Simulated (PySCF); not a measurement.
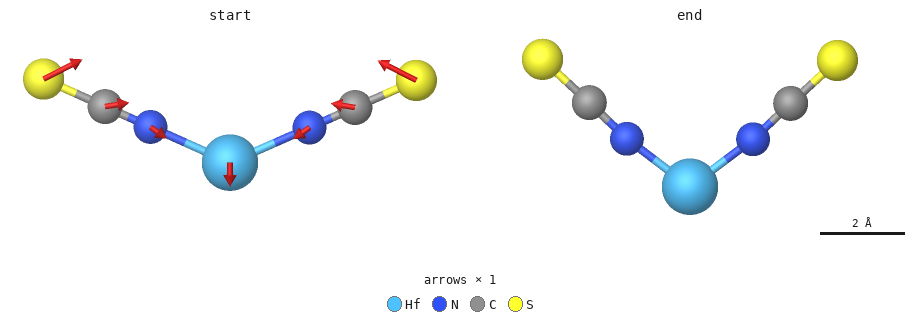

The structure of HfC₂N₂S₂ (charge +2) before (left) and after (right) a relaxation, at one scale. The red arrows give the displacements, at their true length.

The picture is a ball-and-stick view, seen face on.

The calculation used RKS PBE0, Hf def2-SVP with ECP60, N def2-SVP, C def2-SVP, S def2-SVP; non-relativistic Hamiltonian with scalar-relativistic core potentials; density fitting in PySCF. (symmetry kept (C2v))

Question: What changed between the two?

Answer: The largest moves after the best rigid fit, 1.05 Å, are those of S atoms. By element the largest moves are S 1.05 Å, C 0.59 Å, Hf 0.58 Å, N 0.48 Å. Some distances before and after: Hf–N 2.083 → 1.895 Å, C–S 1.610 → 1.525 Å, C–N 1.190 → 1.249 Å. Among the angles between lasting bonds that change: N–Hf–N 131.8° → 105.5°, Hf–N–C 180.0° → 173.3°. Over 14 geometry steps the energy falls by 150.8 kJ/mol. Largest force component: 6.5 eV/Å at the start, 0.0042 eV/Å at the end.

Run time: the PySCF run behind this (7 atoms in its input) took 54 s of wall time on 2 threads of Intel Xeon 6975P-C (Granite Rapids). The host was shared with other jobs, which can slow a run.
